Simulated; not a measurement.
GaAs: single-point calculation

- system: GaAs (slab, 4 atoms in the cell)
- method: DFT, PBE, dispersion d3bj, plane waves, PAW, PAW set soft_1, no spin polarisation

Figures and captions count atoms from 1; the log counts them from 0 in places.

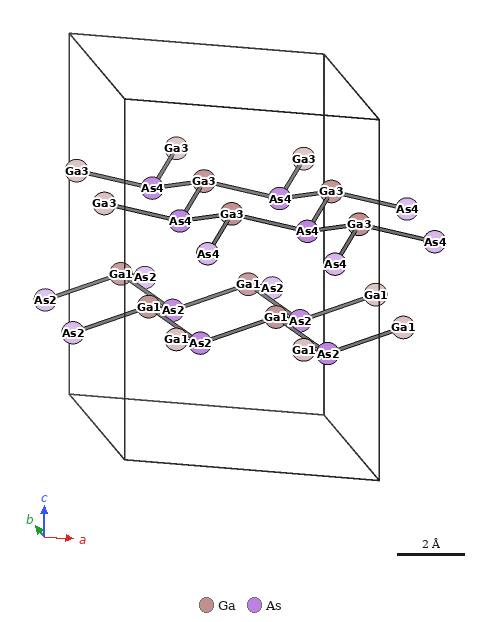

Figure 1. The input geometry (ball-and-stick view of the 2 × 2 repeat of the cell, with the vacuum cut short, seen slightly off an axis; neighbours outside the cell are drawn fainter; atoms are numbered from 1 in the order of the input). An atom can appear more than once, as a periodic image.

The input:
```yaml
crystal:
  lattice:
    - [4.0241507803, 0.0, 0.0]
    - [-2.0120753902, 3.4850168044, 0.0]
    - [0.0, 0.0, 18.6752061101]
  atoms:
    - { symbol: Ga, position: [0.3333333333, 0.6666666667, 0.2776605545] }
    - { symbol: As, position: [0.6666666667, 0.3333333333, 0.240961196] }
    - { symbol: Ga, position: [0.8888888889, 1.2222222222, 0.4655868587] }
    - { symbol: As, position: [0.5555555556, 1.5555555556, 0.4299339882] }
basis:
  xc_grid: 3
kpoints:
  mp_grid: { grid: [4, 4, 1] }
hamiltonian:
  xc: pbe
  pseudopotentials: { kind: paw, paw: { folder: soft_1 } }
  dispersion: d3bj
scf:
  occupations: { method: gaussian, width: 0.05 }
output:
  forces: true
  eigenvalues: true
efield:
  axis: 3
  dipole_correction: true
  ramp_width: 0.04
```

Run as:
```bash
dft run input.yaml --threads 1 --pin off --max-ram 3072MiB --backend cpu --events-out ev --progress --plain --runs-dir out
```

The program's output:
```
Engine: dft, x86_64-unknown-linux-gnu
Pseudopotentials: kind: paw
Pseudopotential: Ga, paw, valence charge 13, recommended cutoff 420 eV (normal), [file]
Pseudopotential: As, paw, valence charge 15, recommended cutoff 420 eV (normal), [file]
Functional definition: PBE
  parameter kappa = 0.804
  parameter beta = 0.06672455060314922
  exchange = pbe_x(kappa = kappa, mu = beta*pi^2/3)
  correlation = pbe_c(beta = beta)
Crystal: 4 atoms, lattice volume = 261.905 Å³
Basis set: ecut = 420 eV, 5151 PW (Γ), exchange–correlation on 81×81×375 points (27 copies of the dense FFT grid, shifted against one another)
Bands: 34, of which v1, the nominal top of the filled ones, is band 28 counted from 1 (27 counted from 0)
Symmetry: 1 space group operations
Space group: P1 (ITA 1), of the structure as read, at distance tolerance 6.4e-5 Å
k-points: 10 of 16 (time reversal used)
Non-local potential: Ga, projectors of the file, l = 0: 2, l = 1: 2, l = 2: 3, l = 3: 1
Non-local potential: As, projectors of the file, l = 0: 2, l = 1: 2, l = 2: 3, l = 3: 1
PAW form: soft (Blöchl's): semilocal exchange-correlation on the pseudo side does not see the compensation charge
PAW one-centre angular grid: Ga, 590 points (default); XC on 64 Gauss nodes
PAW one-centre angular grid: As, 590 points (default); XC on 64 Gauss nodes
Initial density: superposition of atomic densities (neutral atoms: chi_scale 0, normalization atom)
Initial wavefunctions: pseudopotential atomic-orbital guess
Functional: x = pbe(κ = 0.804, μ = 0.2195149727645171), c = pbe(β = 0.06672455060314922)
SCF iter   1: F=—  HF=-17279.340503 eV  |F-HF|=—  |Δ(HF+E_count)|=         —  Δρ=2.36e-2  dr2=2.94e0  ethr=3.10e-3  p=0.000 e·Å  D=9.35e-6 V/Å  ΔV_dip=-0.00 eV  dr2_dipole=5.71e-1  V_vac-E_F(+/−)=5.84/5.84 eV  ⟨swp⟩=6.7  Hψ=1510  notcnv=0
efield: sawtooth ramp at fractional position 0.8333 (placed from the atoms, in the widest stretch of the axis that holds none; the zero of the levels goes with the place), width 0.0400; the density the first Hamiltonian is built on has a dipole p = 0.000 e·Å; the dipole correction subtracts the counter field D = 9.35e-6 V/Å, which shifts the + side's vacuum level by -0.00 eV against the − side's; the planar-averaged density in the ramp window peaks in size at 5.3e-6 e/Å³
preconditioner: auto → Resta (q_TF=auto, 2.110 Å⁻¹)  ε∞=2.0  [insulator: Δε(μ)=0.859 eV  Ē_g=13.683 eV  σ=0.050 eV  W_gap=1.00  n_scr=54 (ndim 8)  ℏωp=13.8 eV  f_vac=0.581  D(μ)=0.00/eV (n_scr^D=0)  ε∞_Penn≈2.0  vacuum switching on, ρ_ref=1.4e-2 e/Å³]
SCF iter   2: F=—  HF=-17279.869551 eV  |F-HF|=—  |Δ(HF+E_count)|=   5.29e-1  Δρ=2.25e-2  dr2=2.11e1  ethr=3.10e-3  p=0.345 e·Å  D=2.38e-1 V/Å  ΔV_dip=-4.45 eV  dr2_dipole=1.00e1  V_vac-E_F(+/−)=2.50/6.95 eV  ⟨swp⟩=4.1  Hψ=701  notcnv=0  defer=17  recentre
preconditioner: auto → LDOS  [insulator: Δε(μ)=0.168 eV  Ē_g=13.751 eV  σ=0.050 eV  W_gap=0.98  n_scr=54 (ndim 8)  ℏωp=13.8 eV  f_vac=0.587  D(μ)=0.17/eV (n_scr^D=2)  ε∞_Penn≈2.0  β→1.0]
SCF iter   3: F=—  HF=-17279.050960 eV  |F-HF|=—  |Δ(HF+E_count)|=   8.19e-1  Δρ=1.76e-2  dr2=1.69e0  ethr=3.10e-3  p=0.022 e·Å  D=1.52e-2 V/Å  ΔV_dip=-0.28 eV  dr2_dipole=3.87e-1  V_vac-E_F(+/−)=5.42/5.70 eV  ⟨swp⟩=3.1  Hψ=557  notcnv=0  defer=17
SCF iter   4: F=—  HF=-17278.779182 eV  |F-HF|=—  |Δ(HF+E_count)|=   2.72e-1  Δρ=5.39e-3  dr2=1.68e-1  ethr=3.02e-3  p=0.107 e·Å  D=7.42e-2 V/Å  ΔV_dip=-1.39 eV  dr2_dipole=2.40e-2  V_vac-E_F(+/−)=4.14/5.53 eV  ⟨swp⟩=2.3  Hψ=468  notcnv=0  defer=17
SCF iter   5: F=—  HF=-17278.739284 eV  |F-HF|=—  |Δ(HF+E_count)|=   3.99e-2  Δρ=8.78e-4  dr2=2.19e-3  ethr=3.00e-4  p=0.125 e·Å  D=8.61e-2 V/Å  ΔV_dip=-1.61 eV  dr2_dipole=2.59e-4  V_vac-E_F(+/−)=3.82/5.43 eV  ⟨swp⟩=3.2  Hψ=549  notcnv=0  defer=17
SCF iter   6: F=—  HF=-17278.739617 eV  |F-HF|=—  |Δ(HF+E_count)|=   3.33e-4  Δρ=3.23e-4  dr2=4.53e-4  ethr=3.90e-6  p=0.123 e·Å  D=8.46e-2 V/Å  ΔV_dip=-1.58 eV  dr2_dipole=1.46e-4  V_vac-E_F(+/−)=3.81/5.39 eV  ⟨swp⟩=2.0  Hψ=478  notcnv=0  defer=17
SCF iter   7: F=—  HF=-17278.739720 eV  |F-HF|=—  |Δ(HF+E_count)|=   1.04e-4  Δρ=1.05e-4  dr2=6.71e-5  ethr=8.09e-7  p=0.121 e·Å  D=8.33e-2 V/Å  ΔV_dip=-1.56 eV  dr2_dipole=1.04e-5  V_vac-E_F(+/−)=3.82/5.38 eV  ⟨swp⟩=2.0  Hψ=500  notcnv=0  defer=17
SCF iter   8: F=—  HF=-17278.739711 eV  |F-HF|=—  |Δ(HF+E_count)|=   9.25e-6  Δρ=3.80e-5  dr2=1.66e-5  ethr=1.20e-7  p=0.120 e·Å  D=8.31e-2 V/Å  ΔV_dip=-1.55 eV  dr2_dipole=6.47e-6  V_vac-E_F(+/−)=3.82/5.37 eV  ⟨swp⟩=2.0  Hψ=517  notcnv=0  defer=17
SCF iter   9: F=—  HF=-17278.739711 eV  |F-HF|=—  |Δ(HF+E_count)|=   4.12e-7  Δρ=1.49e-5  dr2=2.18e-6  ethr=2.97e-8  p=0.120 e·Å  D=8.29e-2 V/Å  ΔV_dip=-1.55 eV  dr2_dipole=8.72e-7  V_vac-E_F(+/−)=3.82/5.37 eV  ⟨swp⟩=2.0  Hψ=472  notcnv=0  defer=17
SCF iter  10: F=-17278.739712 eV  HF=-17278.739712 eV  |F-HF|=4.76e-8  |Δ(HF+E_count)|=   1.09e-7  Δρ=4.37e-6  dr2=7.03e-8  ethr=1.79e-10  p=0.120 e·Å  D=8.28e-2 V/Å  ΔV_dip=-1.55 eV  dr2_dipole=1.38e-8  V_vac-E_F(+/−)=3.83/5.37 eV  ⟨swp⟩=11.4  Hψ=1851  notcnv=0
SCF 1 converged in 10 iterations: F = -17278.739712 eV  dr2 = 7.03e-8
  greatest PAW one-centre occupation: 0.999 electrons in one spin orbital (limit 2), on the As atom at site 3 (counted from 0), in its partial waves of l = 2
```

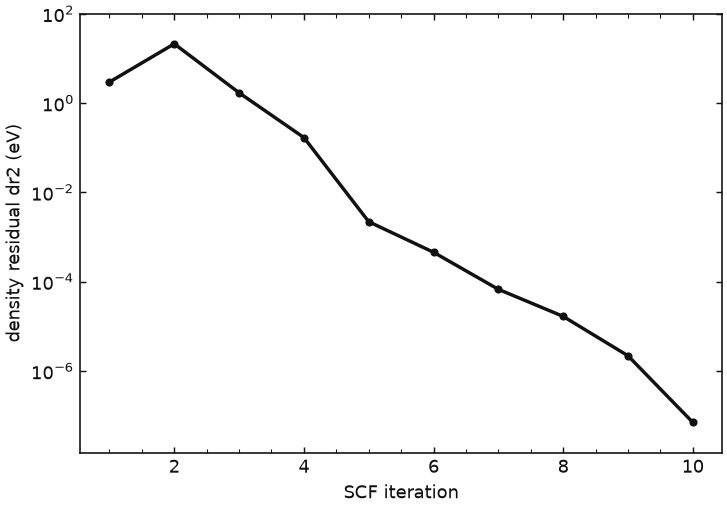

Figure 2. Convergence of the self-consistent field: density residual dr2 against the SCF iteration. The residual comes down, with one marked jump up, by a factor of about 7, at step 2.

```
SCF converged after 10 iterations
Free energy (F): -17278.739712 eV
Harris-Foulkes:  -17278.739712 eV  (|F-HF|=4.76e-8)
Internal energy: -17278.739633 eV  (E = F + TS)
E sigma→0 (E₀):  -17278.739672 eV
Entropy (-TS):   -0.000079 eV (-0.020 meV/atom)
Fermi energy:    -0.245334 eV
Dipole field:    D = 0.082927 V/Å  (p = 0.120027 e·Å, saw-weighted, corrected)
Work function:   Φ+ = 3.8242 eV   Φ− = 5.3729 eV
Levels:          The Fermi level and band energies are counted from a zero that moves with the ramp; work functions are not
--- Per-component energies (eV) ---
  E_band       = -1093.379231
  E_kinetic    = 415.819924
  E_local      = -34917.720771  (includes V_loc(G=0)·N_el)
  E_nonlocal   = -975.492260
  E_hartree    = 17835.477442
  E_xc         = -265.768872
  E_vxc        = -256.828836  (∫ρ·V_xc dr)
  E_paw        = -8005.208207  (= ΣΔE_a)
  E_vpaw       = -1030.192172  (= ΣTr[D̂ρ^β])
  E_aug_tail   = -0.000433  (compensation charges beyond the density's cutoff)
  E_efield     = 0.004977  (sawtooth field / dipole correction)
  E_vefield    = 0.099314  (∫n·V_field dr)
  E_ewald      = 8634.968932
  E_disp       = -0.820364  (pairwise vdW)
  E_smearing   = -0.000079  (= −TS)
  E_closure    = -0.000000  (closes the sum)
  Σ components = -17278.739712   (vs F -17278.739712, Δ=0.00e0)
--- Forces (eV/Å), atoms counted from 1 ---
  atom   1  Ga     0.05879610     0.01804251     0.02428580
  atom   2  As     0.06967649    -0.14611318    -0.00653058
  atom   3  Ga     0.03000952    -0.07449514     0.00694726
  atom   4  As    -0.15849722     0.20257411    -0.02473712
  max |Σ_I F_I| component: 3.46e-5 eV/Å
--- Band table (eV; the first three rows and the last of 10) ---
  k-point 0: bands = ["-35.8080", "-35.8011", "-35.7981", "-35.7863", "-35.7832", "-34.8890", "-34.8867", "-34.8689", "-34.8652", "-34.8651", "-15.6376", "-15.5508", "-15.5483", "-15.4874", "-15.4814", "-14.8766", "-14.7907", "-14.7891", "-14.7220", "-14.7201", "-12.4973", "-11.4636", "-4.6742", "-2.4764", "-1.3682", "-1.3301", "-0.4555", "-0.4274", "0.2443", "0.9083", "2.0133", "3.6449", "3.7661", "3.8785"]
  k-point 1: bands = ["-35.8077", "-35.8013", "-35.7981", "-35.7857", "-35.7832", "-34.8890", "-34.8863", "-34.8688", "-34.8654", "-34.8648", "-15.6289", "-15.5633", "-15.5483", "-15.4898", "-15.4705", "-14.8657", "-14.8036", "-14.7898", "-14.7285", "-14.7063", "-11.9336", "-10.9078", "-5.2920", "-4.4339", "-3.2008", "-2.1728", "-1.3467", "-1.1860", "1.0531", "1.9624", "2.3561", "3.6075", "4.1678", "5.1221"]
  k-point 2: bands = ["-35.8074", "-35.8014", "-35.7982", "-35.7852", "-35.7832", "-34.8891", "-34.8858", "-34.8688", "-34.8655", "-34.8645", "-15.6303", "-15.5675", "-15.5482", "-15.4960", "-15.4537", "-14.8634", "-14.8106", "-14.7899", "-14.7361", "-14.6894", "-11.0625", "-10.0571", "-7.1668", "-6.2700", "-2.8153", "-2.5676", "-1.8282", "-0.5234", "-0.1471", "1.3635", "1.7638", "2.8351", "4.9244", "5.9859"]
  k-point 9: bands = ["-35.8072", "-35.8014", "-35.7982", "-35.7865", "-35.7822", "-34.8879", "-34.8869", "-34.8689", "-34.8651", "-34.8647", "-15.6244", "-15.5712", "-15.5447", "-15.5039", "-15.4511", "-14.8617", "-14.8144", "-14.7881", "-14.7371", "-14.6885", "-11.0298", "-10.0869", "-7.1571", "-6.3308", "-2.7701", "-2.3018", "-1.7923", "-1.3886", "0.6625", "1.3552", "1.5112", "2.7245", "5.2809", "5.9982"]
```

Results in brief:

| quantity | value |
| --- | --- |
| outcome | converged |
| electrons treated | 56 |
| free energy | −17278.7397 eV |
| Fermi energy | −0.245 eV |
| gap on the k-point mesh | 0.20 eV |
| largest force (length of the vector) | 0.258 eV/Å |
| hardware | 1 thread of Intel Xeon (Sapphire Rapids), 16 GiB of memory available, shared host |
| wall time | 5.9 s |
| peak memory | 0.52 GiB |

Notes:

Settings chosen away from the usual ones: basis.xc_grid set to 3; kpoints.mp_grid.grid set to [4, 4, 1] (from [9, 9, 1]); basis.ecutwfc removed. These settings are looser than, or depart from, a standard set-up, so the numbers are not reference values for this system. So coarse a mesh can miss the band edges, so the true gap of this method can be much smaller, or zero.
